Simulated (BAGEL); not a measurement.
**C4H9Cl (SMILES CC(C)CCl): HF/def2-SVP (density fitting with cc-pvqz-jkfit)**

Aim: the energy change on altering one bond length of C4H9Cl at HF/def2-SVP (density fitting with cc-pvqz-jkfit), from 2 runs. 

The results are computed with BAGEL 1.2.2.

3 further runs of the same task are left out: 2 that didn't finish, 1 set aside as unsound or not needed. Runs told in other sessions of the task aren't counted.

**1. The system as given**

The species is C4H9Cl (14 atoms), meant as a singlet with charge 0. As SMILES, `CC(C)CCl`. Geometry: relaxed at PBE0-D4/def2-TZVP. This is one conformer, not always the lowest.

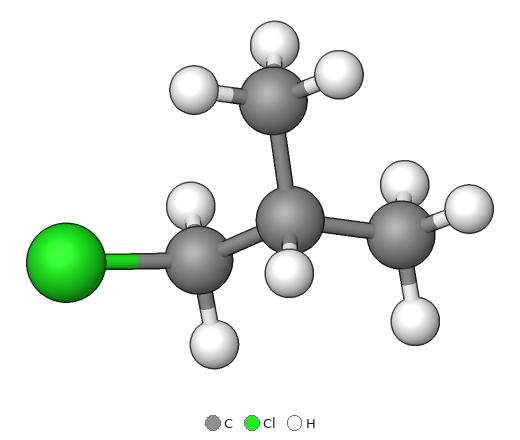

The structure, seen from a chosen angle (carbon grey, chlorine green, hydrogen white).

**2. A single-point energy at HF/def2-SVP (density fitting with cc-pvqz-jkfit)**

File input.json:

```json
{ "bagel": [

{
  "title": "molecule",
  "basis": "svp",
  "df_basis": "cc-pvqz-jkfit",
  "angstrom": true,
  "geometry": [
    { "atom": "C", "xyz": [   -0.573270,   -0.593040,    1.230530 ] },
    { "atom": "C", "xyz": [    0.103090,    0.315580,    0.211180 ] },
    { "atom": "C", "xyz": [    1.371860,   -0.317630,   -0.334650 ] },
    { "atom": "C", "xyz": [   -0.892750,    0.637200,   -0.886620 ] },
    { "atom": "Cl", "xyz": [   -0.284190,    1.857990,   -2.040540 ] },
    { "atom": "H", "xyz": [   -0.871270,   -1.541310,    0.772490 ] },
    { "atom": "H", "xyz": [   -1.466530,   -0.129320,    1.656610 ] },
    { "atom": "H", "xyz": [    0.108850,   -0.824210,    2.051530 ] },
    { "atom": "H", "xyz": [    0.364130,    1.259140,    0.704150 ] },
    { "atom": "H", "xyz": [    2.081590,   -0.517380,    0.471210 ] },
    { "atom": "H", "xyz": [    1.147150,   -1.270280,   -0.825180 ] },
    { "atom": "H", "xyz": [    1.858800,    0.331140,   -1.064150 ] },
    { "atom": "H", "xyz": [   -1.815620,    1.044250,   -0.473690 ] },
    { "atom": "H", "xyz": [   -1.131840,   -0.252120,   -1.472870 ] }
  ]
},
{ "title": "hf" },
{ "title": "print", "file": "orbitals.molden", "orbitals": true }

]}
```

Run with:

```console
BAGEL_NUM_THREADS=1 BAGEL input.json > input.out
```

Standard output:

```text
* using 1 threads per process

  ===============================================================
  ===============================================================

  *** Geometry ***

  { "atom" : "C", "xyz" : [     -1.083323,     -1.120683,      2.325365 ] },
  { "atom" : "C", "xyz" : [      0.194812,      0.596360,      0.399072 ] },
  { "atom" : "C", "xyz" : [      2.592440,     -0.600234,     -0.632397 ] },
  { "atom" : "C", "xyz" : [     -1.687053,      1.204133,     -1.675469 ] },
  { "atom" : "Cl", "xyz" : [     -0.537041,      3.511092,     -3.856062 ] },
  { "atom" : "H", "xyz" : [     -1.646462,     -2.912654,      1.459795 ] },
  { "atom" : "H", "xyz" : [     -2.771340,     -0.244379,      3.130539 ] },
  { "atom" : "H", "xyz" : [      0.205697,     -1.557531,      3.876830 ] },
  { "atom" : "H", "xyz" : [      0.688106,      2.379430,      1.330651 ] },
  { "atom" : "H", "xyz" : [      3.933635,     -0.977707,      0.890458 ] },
  { "atom" : "H", "xyz" : [      2.167799,     -2.400481,     -1.559364 ] },
  { "atom" : "H", "xyz" : [      3.512623,      0.625764,     -2.010952 ] },
  { "atom" : "H", "xyz" : [     -3.431025,      1.973347,     -0.895144 ] },
  { "atom" : "H", "xyz" : [     -2.138868,     -0.476438,     -2.783321 ] },

  Number of auxiliary basis functions:     1031

  Since a DF basis is specified, we compute 2- and 3-index integrals:
    o Being stored without compression. Storage requirement is 0.117 GB

  Number of basis functions:      119
  Number of electrons      :       50

    * METHOD: MOLECULE                             1.74

  *** RHF ***

  === Nuclear Repulsion ===
   231.4014902544

      * DIIS with orbital gradients will be used.

  === RHF iteration (svp) ===
      0       -615.80216697          0.01180918           0.49
      1       -615.93789810          0.00505525           0.48
      2       -615.95838314          0.00128518           0.47
      3       -615.96020576          0.00021758           0.48
      4       -615.96025687          0.00005942           0.48
      5       -615.96026107          0.00001357           0.47
      6       -615.96026139          0.00000565           0.47
      7       -615.96026144          0.00000124           0.47
      8       -615.96026144          0.00000040           0.48
      9       -615.96026144          0.00000014           0.48
     10       -615.96026144          0.00000005           0.48
     11       -615.96026144          0.00000002           0.47
     12       -615.96026144          0.00000000           0.48
    * SCF iteration converged.

    * Permanent dipole moment:
           (    0.208625,     0.560355,    -0.607393) a.u.

    * METHOD: HF                                   7.05

    * METHOD: PRINT                                0.04

  ===============================================================
```

Wall time 9 s (1 thread of Arm Neoverse V1, shared host); peak memory 0.33 GiB.

**3. The distorted shape, same level**

File calc.json:

```json
{ "bagel" : [

{
  "title" : "molecule",
  "basis" : "svp",
  "df_basis" : "cc-pvqz-jkfit",
  "angstrom" : true,
  "geometry" : [
    { "atom" : "C", "xyz" : [   -0.075358,   -0.753848,    1.779421 ] },
    { "atom" : "C", "xyz" : [    0.601002,    0.154772,    0.760071 ] },
    { "atom" : "C", "xyz" : [    1.869772,   -0.478438,    0.214241 ] },
    { "atom" : "C", "xyz" : [   -0.892750,    0.637200,   -0.886620 ] },
    { "atom" : "Cl", "xyz" : [   -0.284190,    1.857990,   -2.040540 ] },
    { "atom" : "H", "xyz" : [   -0.373358,   -1.702118,    1.321381 ] },
    { "atom" : "H", "xyz" : [   -0.968618,   -0.290128,    2.205501 ] },
    { "atom" : "H", "xyz" : [    0.606762,   -0.985018,    2.600421 ] },
    { "atom" : "H", "xyz" : [    0.862042,    1.098332,    1.253041 ] },
    { "atom" : "H", "xyz" : [    2.579502,   -0.678188,    1.020101 ] },
    { "atom" : "H", "xyz" : [    1.645062,   -1.431088,   -0.276289 ] },
    { "atom" : "H", "xyz" : [    2.356712,    0.170332,   -0.515259 ] },
    { "atom" : "H", "xyz" : [   -1.815620,    1.044250,   -0.473690 ] },
    { "atom" : "H", "xyz" : [   -1.131840,   -0.252120,   -1.472870 ] }
  ]
},
{ "title" : "hf", "charge" : 0 },
{ "title" : "print", "file" : "orbitals.molden", "orbitals" : true }

]}
```

Run with:

```console
BAGEL_NUM_THREADS=1 BAGEL calc.json > calc.out
```

Standard output:

```text
* using 1 threads per process

  ===============================================================
  ===============================================================

  *** Geometry ***

  { "atom" : "C", "xyz" : [     -0.142406,     -1.424566,      3.362618 ] },
  { "atom" : "C", "xyz" : [      1.135729,      0.292477,      1.436326 ] },
  { "atom" : "C", "xyz" : [      3.533357,     -0.904117,      0.404857 ] },
  { "atom" : "C", "xyz" : [     -1.687053,      1.204133,     -1.675469 ] },
  { "atom" : "Cl", "xyz" : [     -0.537041,      3.511092,     -3.856062 ] },
  { "atom" : "H", "xyz" : [     -0.705544,     -3.216537,      2.497048 ] },
  { "atom" : "H", "xyz" : [     -1.830423,     -0.548262,      4.167793 ] },
  { "atom" : "H", "xyz" : [      1.146614,     -1.861414,      4.914084 ] },
  { "atom" : "H", "xyz" : [      1.629023,      2.075547,      2.367904 ] },
  { "atom" : "H", "xyz" : [      4.874552,     -1.281590,      1.927712 ] },
  { "atom" : "H", "xyz" : [      3.108717,     -2.704364,     -0.522111 ] },
  { "atom" : "H", "xyz" : [      4.453540,      0.321881,     -0.973698 ] },
  { "atom" : "H", "xyz" : [     -3.431025,      1.973347,     -0.895144 ] },
  { "atom" : "H", "xyz" : [     -2.138868,     -0.476438,     -2.783321 ] },

  Number of auxiliary basis functions:     1031

  Since a DF basis is specified, we compute 2- and 3-index integrals:
    o Being stored without compression. Storage requirement is 0.117 GB

  Number of basis functions:      119
  Number of electrons      :       50

    * METHOD: MOLECULE                             1.72

  *** RHF ***

  === Nuclear Repulsion ===
   210.1571875963

      * DIIS with orbital gradients will be used.

  === RHF iteration (svp) ===
      0       -615.69670830          0.01126844           0.47
      1       -615.82634209          0.00511037           0.47
      2       -615.84762828          0.00145928           0.47
      3       -615.85015560          0.00053076           0.48
      4       -615.85044883          0.00009131           0.48
      5       -615.85046969          0.00003644           0.49
      6       -615.85047233          0.00001469           0.47
      7       -615.85047282          0.00000479           0.47
      8       -615.85047287          0.00000121           0.47
      9       -615.85047287          0.00000054           0.48
     10       -615.85047287          0.00000017           0.47
     11       -615.85047287          0.00000008           0.48
     12       -615.85047287          0.00000002           0.51
     13       -615.85047287          0.00000001           0.47
    * SCF iteration converged.

    * Permanent dipole moment:
           (   -0.038473,     0.690691,    -0.846109) a.u.

    * METHOD: HF                                   7.50

    * METHOD: PRINT                                0.04

  ===============================================================
```

It took 9.6 s on 1 thread of Arm Neoverse V1, shared host; peak memory 0.34 GiB.

**4. What came out**

At HF/def2-SVP (density fitting with cc-pvqz-jkfit):

| quantity | value |
| --- | --- |
| first shape: total energy | -615.96026 Eh |
| first shape: dipole moment | 2.17 D |
| first shape: HOMO energy | -11.49 eV |
| first shape: LUMO energy | 4.40 eV |
| first shape: HOMO–LUMO gap | 15.89 eV |
| distorted shape: total energy | -615.85047 Eh |
| distorted shape: dipole moment | 2.78 D |
| distorted shape: HOMO energy | -9.31 eV |
| distorted shape: LUMO energy | 3.37 eV |
| distorted shape: HOMO–LUMO gap | 12.68 eV |
| energy change with the C2–C4 bond stretched from 1.517 to 2.275 Å | 2.987 eV |

With the C2–C4 bond stretched from 1.517 to 2.275 Å the energy rises by 2.99 eV (69 kcal/mol). The first shape isn't relaxed at this level, so the change isn't measured from a minimum.
